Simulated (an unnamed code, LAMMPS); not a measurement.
# Liquid acetonitrile at 298 K (186 atoms): cheaper and dearer calculations compared, part 3 of 4

One fixed geometry of liquid acetonitrile at 298 K (186 atoms) is solved on a ladder of settings. A setting counts as converged where the r.m.s. difference of forces stays under 1 % of the r.m.s. force.

unnamed code; Kohn-Sham DFT, PBE+D3(BJ), PAW (set soft_2), plane waves.

The cell: 62 C, 31 N and 93 H. The network of contacts between molecules at the start is that of the classical potential that made the cell. Sampling is at Γ alone, for a cell whose shortest periodic width is 14 Å.

So far. Step 6 (Functional r2SCAN+D3(BJ) (500 eV)): Forces differ from the reference by 312 meV/Å r.m.s., 32 % of their size; the pressure by -1.4 GPa and the gap by +0.54 eV. It took 3.8 min and 12 cycles; the reference's time can't be set against it, since the two runs asked for unlike analyses. Step 7 (Support functions medium): Forces differ from the reference by 7.1 meV/Å r.m.s., 0.73 % of their size, within a tolerance of 1 %; the energy by -3.9 meV/atom and the pressure by -0.029 GPa.

**8. Cutoff 250 eV**

The basis is cut, and this run measures the price in accuracy. It goes from 420 to 250 eV.

This step: Kohn-Sham DFT, PBE+D3(BJ), PAW (set soft_2), plane waves (unnamed code).

input.yaml

```yaml
crystal:
  lattice:
    - [13.92888, 0.0, 0.0]
    - [0.0, 13.92888, 0.0]
    - [0.0, 0.0, 13.92888]
  atoms:
    [... the 186 atom lines of step 3 ...]
kpoints:
  mp_grid: { grid: [1, 1, 1] }
hamiltonian:
  xc: pbe
  dispersion: d3bj
scf:
  occupations: { method: fixed }
output:
  forces: true
  stress: true
  populations: true
  dos:
    method: { smearing: { sigma: 0.1 } }
    de: 0.1
    projected: { site_lists: { C: [C], H: [H], "N": ["N"] } }
  eigenvalues: true
basis:
  ecutwfc: "250 eV"
```

On the command line:

```
$ dft run input.yaml --threads 4 --pin off --max-ram 8192MiB --backend cpu --events-out ev --progress --plain --runs-dir out
```

Numbers of over 12 decimals in the logs are rounded to 6 here.

Log:

```text
Warning: basis.ecutwfc = 250 eV is below the records' recommended 420 eV, and the density's cutoff is lower with it unless basis.ecutrho_ratio is high enough to keep the records' density cutoff: compare with a run at a higher cutoff
[...]
Crystal: 186 atoms, lattice volume = 2702.394 Å³
Basis set: ecut = 250 eV, 24207 PW (Γ), exchange–correlation on 144×144×144 points (8 copies of the dense FFT grid, shifted against one another)
Bands: 434, of which v1, the nominal top of the filled ones, is band 248 counted from 1 (247 counted from 0)
Symmetry: 1 space group operations
[...]
k-points: 1
[...]
SCF iter   1: F=—  HF=-28867.039054 eV  |F-HF|=—  |Δ(HF+E_count)|=         —  Δρ=1.91e-2  dr2=3.21e0  ethr=1.77e-3  ⟨swp⟩=5.0  Hψ=1468  notcnv=0  defer=180
[...]
SCF iter  12: F=-28867.102554 eV  HF=-28867.102554 eV  |F-HF|=1.27e-9  |Δ(HF+E_count)|=   1.02e-7  Δρ=5.08e-7  dr2=9.14e-9  ethr=2.02e-11  ⟨swp⟩=2.0  Hψ=1184  notcnv=0
SCF 1 converged in 12 iterations: F = -28867.102554 eV  dr2 = 9.14e-9
[...]
SCF converged after 12 iterations
Free energy (F): -28867.102554 eV
[...]
Internal energy: -28867.102554 eV  (E = F + TS)
E sigma→0 (E₀):  -28867.102554 eV
Fermi energy:    -3.556426 eV
[...]
--- Forces (eV/Å), atoms counted from 1 ---
  atom   1  C      0.74714990    -0.47401905     0.75745043
  atom   2  C     -0.19915462    -0.79395146     0.27109653
  atom   3  N      0.10671146     0.14422937    -0.34854143
  atom   4  H     -0.11748751     0.58859309    -0.84547318
  atom   5  H      0.33922304     0.12482444     0.13331414
  atom   6  H     -0.70531724     0.26022979     0.13979970
  atom   7  C      0.62630551    -0.67677845    -2.36070145
  atom   8  C     -3.55426232    -0.49954677     1.60850594
  atom   9  N      2.77809002     0.14008627    -1.03992197
  atom  10  H     -0.69066502     0.57621506     0.80484935
  atom  11  H      0.98461514     0.33039482     1.60290160
  atom  12  H     -0.36509486     0.29022690    -0.56653670
  atom  13  C      1.51320800    -0.89006525    -0.80440139
  atom  14  C     -2.99232888    -0.10544025    -1.88650760
[...]
atom 185  H     -0.27943762     0.18866164    -0.02273324
  atom 186  H      0.19508740    -0.58741584     0.37916972
  max |Σ_I F_I| component: 1.04e-4 eV/Å
--- Stress (GPa, compression-positive) ---
        1.145459      -0.292600      -0.627349
       -0.292600       1.062011       0.314141
       -0.627349       0.314141       0.669687
  P = ⅓ Tr σ = 0.9591 GPa (9.591 kbar)
--- Band table (eV) ---
[...]
--- Löwdin populations: 186 sites ---
  site symbol       q [e]
     0      C      4.4728
     1      C      3.7703
     2      N      5.2310
[...]
185      H      0.7656
  spilling = 0.016168 (of n_electrons = 496.000000)
```

Wall time 50 s (4 threads of Arm Neoverse N1, shared host); peak memory 1.8 GiB.

The program notes that the cutoff lies under the one recommended for these potentials.

Forces differ from the reference by 225 meV/Å r.m.s., 23 % of their size, far over a tolerance of 1 %; the energy by +389 meV/atom, the pressure by +0.76 GPa and the gap by -0.068 eV. The setting is coarser than the default on purpose.

**9. Functional RPBE+D3(BJ)**

This functional strengthens the gradient correction of exchange, which tends to weaken binding against PBE. Besides, the parameters of the dispersion term change with the functional.

This step: Kohn-Sham DFT, RPBE+D3(BJ), PAW (set soft_2), plane waves (unnamed code).

input.yaml, the sections that differ from step 8:

```yaml
hamiltonian:
  xc: rpbe
  dispersion: d3bj
output:
  forces: true
  stress: true
  populations: true
  dos:
    method: { smearing: { sigma: 0.15 } }
    de: 0.1
    projected: { site_lists: { C: [C], H: [H], "N": ["N"] } }
  eigenvalues: true
# crystal, kpoints, scf: as in step 8
# basis: removed
```

Log:

```text
[...]
Crystal: 186 atoms, lattice volume = 2702.394 Å³
Basis set: ecut = 420 eV, 52635 PW (Γ), exchange–correlation on 192×192×192 points (8 copies of the dense FFT grid, shifted against one another)
Bands: 434, of which v1, the nominal top of the filled ones, is band 248 counted from 1 (247 counted from 0)
Symmetry: 1 space group operations
[...]
k-points: 1
[...]
SCF iter   1: F=—  HF=-29102.029172 eV  |F-HF|=—  |Δ(HF+E_count)|=         —  Δρ=5.16e-3  dr2=7.45e-1  ethr=1.77e-3  ⟨swp⟩=5.0  Hψ=1482  notcnv=0  defer=180
[...]
SCF iter  10: F=—  HF=-29101.998338 eV  |F-HF|=—  |Δ(HF+E_count)|=   2.09e-9  Δρ=2.34e-6  dr2=1.79e-7  ethr=1.91e-10  ⟨swp⟩=2.0  Hψ=479  notcnv=0  defer=184
SCF iter  11: F=-29101.998337 eV  HF=-29101.998338 eV  |F-HF|=8.04e-8  |Δ(HF+E_count)|=   8.37e-9  Δρ=1.69e-6  dr2=9.66e-8  ethr=2.02e-11  ⟨swp⟩=16.0  Hψ=3363  notcnv=0
SCF 1 converged in 11 iterations: F = -29101.998337 eV  dr2 = 9.66e-8
[...]
SCF converged after 11 iterations
Free energy (F): -29101.998337 eV
[...]
Internal energy: -29101.998337 eV  (E = F + TS)
E sigma→0 (E₀):  -29101.998337 eV
Fermi energy:    -3.509474 eV
[...]
Σ components = -29101.998337   (vs F -29101.998337, Δ=0.00e0)
--- Forces (eV/Å), atoms counted from 1 ---
  atom   1  C      0.79603299    -0.42506532     0.99348676
  atom   2  C     -0.27369743    -1.12245846    -0.46879639
  atom   3  N      0.10480072     0.29891350    -0.00975139
  atom   4  H     -0.10439830     0.50843182    -0.75893461
[...]
atom 186  H      0.37422934    -0.63576731     0.51623320
  max |Σ_I F_I| component: 6.93e-5 eV/Å
--- Stress (GPa, compression-positive) ---
        0.761684      -0.284411      -0.621612
       -0.284410       0.770824       0.344656
       -0.621611       0.344656       0.263706
  P = ⅓ Tr σ = 0.5987 GPa (5.987 kbar)
--- Band table (eV) ---
[...]
--- Löwdin populations: 186 sites ---
  site symbol       q [e]
     0      C      4.4543
     1      C      3.7737
     2      N      5.2282
[...]
185      H      0.7690
  spilling = 0.016519 (of n_electrons = 496.000000)
```

Run time: 85 s. Hardware: 4 threads; peak memory 3.3 GiB.

Forces differ from the reference by 99 meV/Å r.m.s., 10 % of their size; the pressure by +0.40 GPa and the gap by -0.0053 eV.

**10. Dispersion D3(BJ)+ATM**

The three-body term is added to the pairwise D3(BJ) of the reference. Such a term doesn't depend on the density, so the levels stay.

This step: Kohn-Sham DFT, PBE+D3(BJ) with three-body term, PAW (set soft_2), plane waves (unnamed code).

input.yaml: that of step 9 with these lines changed.

```diff
@@ -10,4 +10,4 @@
 hamiltonian:
-  xc: rpbe
-  dispersion: d3bj
+  xc: pbe
+  dispersion: d3bjatm
 scf:
@@ -19,3 +19,3 @@
   dos:
-    method: { smearing: { sigma: 0.15 } }
+    method: { smearing: { sigma: 0.1 } }
     de: 0.1
```

Log:

```text
[...]
Crystal: 186 atoms, lattice volume = 2702.394 Å³
Basis set: ecut = 420 eV, 52635 PW (Γ), exchange–correlation on 192×192×192 points (8 copies of the dense FFT grid, shifted against one another)
Bands: 434, of which v1, the nominal top of the filled ones, is band 248 counted from 1 (247 counted from 0)
Symmetry: 1 space group operations
[...]
k-points: 1
[...]
SCF iter   1: F=—  HF=-28939.061970 eV  |F-HF|=—  |Δ(HF+E_count)|=         —  Δρ=3.42e-3  dr2=4.91e-1  ethr=1.77e-3  ⟨swp⟩=5.0  Hψ=1474  notcnv=0  defer=180
[...]
SCF iter  10: F=—  HF=-28939.110154 eV  |F-HF|=—  |Δ(HF+E_count)|=   9.28e-8  Δρ=2.34e-6  dr2=1.91e-7  ethr=1.56e-10  ⟨swp⟩=2.0  Hψ=499  notcnv=0  defer=183
SCF iter  11: F=-28939.110153 eV  HF=-28939.110154 eV  |F-HF|=8.07e-8  |Δ(HF+E_count)|=   9.67e-9  Δρ=1.71e-6  dr2=9.81e-8  ethr=2.02e-11  ⟨swp⟩=16.0  Hψ=3379  notcnv=0
SCF 1 converged in 11 iterations: F = -28939.110153 eV  dr2 = 9.81e-8
[...]
SCF converged after 11 iterations
Free energy (F): -28939.110153 eV
[...]
Internal energy: -28939.110153 eV  (E = F + TS)
E sigma→0 (E₀):  -28939.110153 eV
Fermi energy:    -3.603533 eV
[...]
Σ components = -28939.110153   (vs F -28939.110153, Δ=0.00e0)
--- Forces (eV/Å), atoms counted from 1 ---
  atom   1  C      0.83280390    -0.35673276     1.15019328
  atom   2  C     -0.25711376    -1.08882215    -0.29588401
  atom   3  N      0.08301718     0.19509330    -0.29786329
  atom   4  H     -0.10837760     0.51209664    -0.77007649
[...]
atom 186  H      0.35102238    -0.63220752     0.50021082
  max |Σ_I F_I| component: 1.11e-4 eV/Å
--- Stress (GPa, compression-positive) ---
        0.275700      -0.216232      -0.499641
       -0.216231       0.528808       0.309297
       -0.499641       0.309297      -0.121408
  P = ⅓ Tr σ = 0.2277 GPa (2.277 kbar)
--- Band table (eV) ---
[...]
--- Löwdin populations: 186 sites ---
  site symbol       q [e]
     0      C      4.4699
     1      C      3.7757
     2      N      5.2277
[...]
185      H      0.7665
  spilling = 0.016055 (of n_electrons = 496.000000)
```

Run time: 88 s. Hardware: 4 threads; peak memory 3.3 GiB; 5.7 min of CPU time.

Forces differ from the reference by 0.23 meV/Å r.m.s., 0.023 % of their size; the pressure by +0.034 GPa.

**11. Cutoff 200 eV**

The basis is cut, and this run measures the price in accuracy. It goes from 420 to 200 eV.

This step: Kohn-Sham DFT, PBE+D3(BJ), PAW (set soft_2), plane waves (unnamed code).

input.yaml, the sections that differ from step 10:

```yaml
hamiltonian:
  xc: pbe
  dispersion: d3bj
output:
  forces: true
  stress: true
  populations: true
  dos:
    method: { smearing: { sigma: 0.08 } }
    de: 0.1
    projected: { site_lists: { C: [C], H: [H], "N": ["N"] } }
  eigenvalues: true
basis:
  ecutwfc: "200 eV"
# crystal, kpoints, scf: as in step 10
```

Log:

```text
[...]
Crystal: 186 atoms, lattice volume = 2702.394 Å³
Basis set: ecut = 200 eV, 17269 PW (Γ), exchange–correlation on 144×144×144 points (8 copies of the dense FFT grid, shifted against one another)
Bands: 434, of which v1, the nominal top of the filled ones, is band 248 counted from 1 (247 counted from 0)
Symmetry: 1 space group operations
[...]
k-points: 1
[...]
SCF iter   1: F=—  HF=-28726.671422 eV  |F-HF|=—  |Δ(HF+E_count)|=         —  Δρ=4.42e-2  dr2=2.22e1  ethr=1.77e-3  ⟨swp⟩=5.0  Hψ=1465  notcnv=0  defer=183
[...]
SCF iter  12: F=-28721.282349 eV  HF=-28721.282349 eV  |F-HF|=2.56e-9  |Δ(HF+E_count)|=   9.06e-9  Δρ=6.40e-7  dr2=1.67e-8  ethr=2.02e-11  ⟨swp⟩=15.0  Hψ=2885  notcnv=0
SCF 1 converged in 12 iterations: F = -28721.282349 eV  dr2 = 1.67e-8
[...]
SCF converged after 12 iterations
Free energy (F): -28721.282349 eV
[...]
Internal energy: -28721.282349 eV  (E = F + TS)
E sigma→0 (E₀):  -28721.282349 eV
Fermi energy:    -3.404869 eV
[...]
--- Forces (eV/Å), atoms counted from 1 ---
  atom   1  C      0.58319534    -0.84731682    -0.11853578
  atom   2  C     -0.05495621    -0.13850451     1.73362049
  atom   3  N      0.02079527    -0.03489625    -1.12190192
  atom   4  H     -0.10142643     0.48571892    -0.70244991
  atom   5  H      0.44156589     0.19651620     0.15672962
  atom   6  H     -0.77235121     0.30669814     0.17239143
  atom   7  C      1.30965658    -0.55463727    -2.60268870
  atom   8  C     -4.91548773    -0.53376352     2.05909931
  atom   9  N      3.65203749     0.18949423    -1.29329389
  atom  10  H     -0.72094649     0.62430511     0.83121950
  atom  11  H      0.83266599     0.23394744     1.49474480
  atom  12  H     -0.39407567     0.21472238    -0.46436290
  atom  13  C      0.82489360    -0.81019057    -1.50528983
  atom  14  C     -2.04556015    -0.21958823    -0.85483451
[...]
atom 185  H     -0.34577266     0.27488872     0.03270129
  atom 186  H      0.27423061    -0.59812960     0.42736771
  max |Σ_I F_I| component: 4.38e-4 eV/Å
--- Stress (GPa, compression-positive) ---
        0.847551      -0.196217      -0.605120
       -0.196217       1.102791       0.432224
       -0.605120       0.432224       0.250941
  P = ⅓ Tr σ = 0.7338 GPa (7.338 kbar)
--- Band table (eV) ---
[...]
--- Löwdin populations: 186 sites ---
  site symbol       q [e]
     0      C      4.4684
     1      C      3.7724
     2      N      5.2330
[...]
185      H      0.7673
  spilling = 0.015922 (of n_electrons = 496.000000)
```

Wall time 40 s (4 threads); peak memory 1.4 GiB; 2.5 min of CPU time.

Forces differ from the reference by 625 meV/Å r.m.s., 64 % of their size, far over a tolerance of 1 %; the energy by +1173 meV/atom, the pressure by +0.54 GPa and the gap by -0.27 eV. The setting is coarser than the default on purpose.

**12. Changed: scf.convergence.dr2_threshold = 1e-09 and scf.n_extra_bands = 16**

Changed here: scf.convergence.dr2_threshold = 1e-09 and scf.n_extra_bands = 16.

input.yaml, the sections that differ from step 11:

```yaml
scf:
  occupations: { method: fixed }
  convergence: { dr2_threshold: 1.0e-09 }
  n_extra_bands: 16
output:
  forces: true
  stress: true
  populations: true
  dos:
    method: { smearing: { sigma: 0.1 } }
    de: 0.1
    projected: { site_lists: { C: [C], H: [H], "N": ["N"] } }
  eigenvalues: true
# crystal, kpoints, hamiltonian: as in step 11
# basis: removed
```

Log:

```text
[...]
Crystal: 186 atoms, lattice volume = 2702.394 Å³
Basis set: ecut = 420 eV, 52635 PW (Γ), exchange–correlation on 192×192×192 points (8 copies of the dense FFT grid, shifted against one another)
Bands: 264, of which v1, the nominal top of the filled ones, is band 248 counted from 1 (247 counted from 0)
Symmetry: 1 space group operations
[...]
k-points: 1
[...]
SCF iter   1: F=—  HF=-28939.316590 eV  |F-HF|=—  |Δ(HF+E_count)|=         —  Δρ=3.44e-3  dr2=4.97e-1  ethr=1.77e-3  ⟨swp⟩=7.0  Hψ=1280  notcnv=0  defer=12
[...]
SCF iter  14: F=—  HF=-28939.386854 eV  |F-HF|=—  |Δ(HF+E_count)|=  3.27e-11  Δρ=2.56e-7  dr2=2.26e-9  ethr=1.00e-12  ⟨swp⟩=17.0  Hψ=1635  notcnv=0
SCF iter  15: F=-28939.386854 eV  HF=-28939.386854 eV  |F-HF|=1.46e-11  |Δ(HF+E_count)|=  3.93e-10  Δρ=5.67e-8  dr2=1.19e-10  ethr=1.00e-12  ⟨swp⟩=2.0  Hψ=988  notcnv=0
SCF 1 converged in 15 iterations: F = -28939.386854 eV  dr2 = 1.19e-10
[...]
SCF converged after 15 iterations
Free energy (F): -28939.386854 eV
[...]
Internal energy: -28939.386854 eV  (E = F + TS)
E sigma→0 (E₀):  -28939.386854 eV
Fermi energy:    -3.603514 eV
[...]
Σ components = -28939.386854   (vs F -28939.386854, Δ=0.00e0)
--- Forces (eV/Å), atoms counted from 1 ---
  atom   1  C      0.83286675    -0.35668128     1.15013572
  atom   2  C     -0.25680721    -1.08870274    -0.29553579
  atom   3  N      0.08321914     0.19512563    -0.29737679
  atom   4  H     -0.10839537     0.51209340    -0.77028492
[...]
atom 186  H      0.35092591    -0.63195279     0.50003764
  max |Σ_I F_I| component: 1.05e-5 eV/Å
--- Stress (GPa, compression-positive) ---
        0.242030      -0.216652      -0.499843
       -0.216652       0.495592       0.309259
       -0.499843       0.309259      -0.154941
  P = ⅓ Tr σ = 0.1942 GPa (1.942 kbar)
--- Band table (eV) ---
[...]
--- Löwdin populations: 186 sites ---
  site symbol       q [e]
     0      C      4.4699
     1      C      3.7757
     2      N      5.2277
[...]
185      H      0.7665
  spilling = 0.016055 (of n_electrons = 496.000000)
```

It took 80 s on 4 threads; peak memory 2.6 GiB.

Forces differ from the reference by 0.029 meV/Å r.m.s., 0.0029 % of their size, well within a tolerance of 1 %.

**13. All settings compared**

Each row is set against the plane-wave reference (Kohn-Sham DFT, PBE+D3(BJ), PAW (set soft_2), plane waves; r.m.s. force component 0.982 eV/Å). Energies are set beside the reference only for runs with its functional, potentials and electron count. The program adds a Pulay correction for the finite basis to its stress, so pressure follows the cutoff otherwise than in a code without one. Times are for 4 threads of Arm Neoverse N1, shared host. The reference's time includes ELF and grids, which some other runs skip.

```tsv
run	Δ force, r.m.s. (meV/Å)	share of r.m.s. force (%)	Δ energy (meV/atom)	Δ pressure (GPa)	Δ gap (eV)	cycles	time	host memory (GiB)
reference	-	-	-	-	-	11	90 s	3.3
charge +1 (smearing 0.025 eV, spin polarised)	83.6	8.51	-	-	-	51	8 min	5.8
functional LDA (no dispersion)	250	25.5	-	-1.20	-0.159	12	87 s	3.1
functional r2SCAN+D3(BJ) (500 eV)	312	31.8	-	-1.43	0.539	12	3.8 min	7.4
support functions medium	7.14	0.728	-3.87	-0.0292	8.0e-4	14	5.2 min	3.8
cutoff 250 eV	225	23.0	389	0.765	-0.0676	12	50 s	1.8
functional RPBE+D3(BJ)	99.1	10.1	-	0.405	-0.0053	11	85 s	3.3
dispersion D3(BJ)+ATM	0.225	0.0229	-	0.0335	0	11	88 s	3.3
cutoff 200 eV	625	63.6	1173	0.539	-0.266	12	40 s	1.4
scf.convergence.dr2_threshold = 1e-09 and scf.n_extra_bands = 16	0.029	0.0029	0	0	0	15	80 s	2.6
```

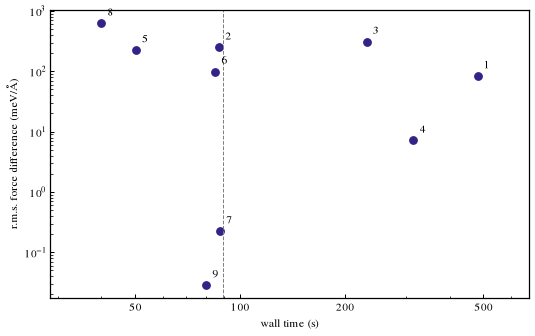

Force difference from the reference against wall time; the dashed line marks the reference's time. Points: 1 charge +1 (smearing 0.025 eV, spin polarised); 2 functional LDA (no dispersion); 3 functional r2SCAN+D3(BJ) (500 eV); 4 support functions medium; 5 cutoff 250 eV; 6 functional RPBE+D3(BJ); 7 dispersion D3(BJ)+ATM; 8 cutoff 200 eV; 9 scf.convergence.dr2_threshold = 1e-09 and scf.n_extra_bands = 16.

(Part 3 of 4 ends here.)

[Logs are printed without paths, hosts, clocks, repeated set-up lines and the standing remarks that a program may print on its own settings, such as how far it seeks lower states.]

[Hosts, paths, dates, database ids (printed as entryN), source tags and the programs' standing remarks are cut or masked in the printed files.]
